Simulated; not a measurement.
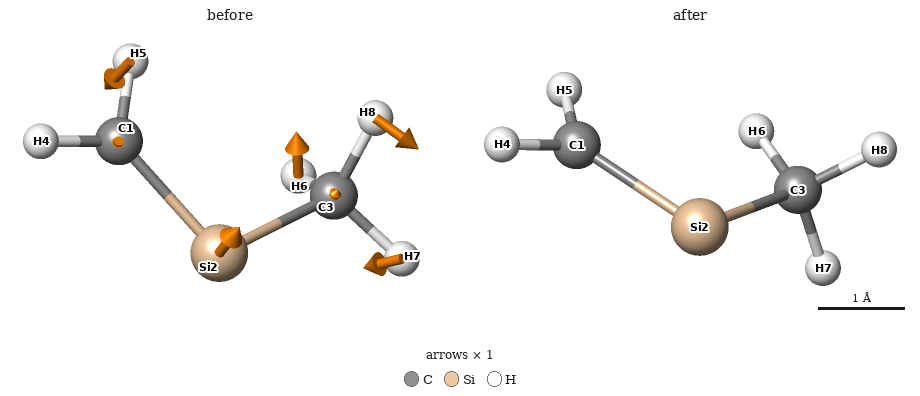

The structure of C2H5Si (charge −1) before (left) and after (right) a relaxation, at one scale. The orange arrows give the displacements, at their true length.

A ball-and-stick model, seen at a tilt.

The run was meant to prepare an end point of a later path (torsion) calculation, from a guessed geometry; whether the relaxed structure still is that end point isn't judged here.

These are results of RKS B3LYP-D4/def2-SVP, not measurements. Settings: no spin polarisation; force threshold 0.015 eV/Å; at most 40 steps.

Q: Summarise the run.

A: The energy falls by 8.90 kJ/mol in 23 accepted moves (27 points after the start). Largest force component: 0.94 eV/Å at the start, 0.0079 eV/Å at the end. The line search rejected the trial steps at points 3, 12, 14, 19 of the run, counted from 0. The forces were under the threshold at step 7 (counted from 0), but the run went on from there. H8 moves most after the best rigid fit: 0.63 Å. By element the largest moves are H 0.63 Å, Si 0.57 Å, C 0.11 Å. Near-neighbour distances that change, for instance: Si2–C3 1.934 → 1.990 Å, C1–H5 1.093 → 1.107 Å, C3–H6 1.097 → 1.108 Å, C1–H4 1.097 → 1.104 Å. Bond angles that change, for instance: Si2–C1–H5 120.9° → 126.0°, Si2–C1–H4 126.5° → 121.7°, C1–Si2–C3 104.6° → 101.1°. Among other motions, groups turn about Si2–C3 by about 60°. The run took roughly 60 core-seconds on a shared host.

Limits of the set-up: the basis has no diffuse functions, which an anion needs.
